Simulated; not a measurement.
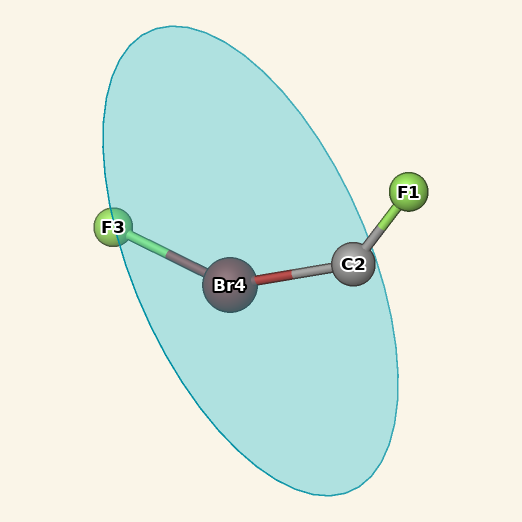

A disc through the centre of mass is drawn in. Atoms fade into the background with distance from the viewer. The species has charge +1 and is a spin singlet. Computed geometry: PBE-D4/def2-SVP optimisation. No frequency run is at hand to confirm it as a minimum.

Is the plane of the disc a mirror plane of the structure?

No. The point group is Cs, with 1 mirror plane, and this plane isn't one of its mirror planes.

A run of the calculation behind this (4 atoms in its input) took 8 s (wall time) on 2 threads of Arm Neoverse V2. The host was shared with other jobs. The program was a development build.
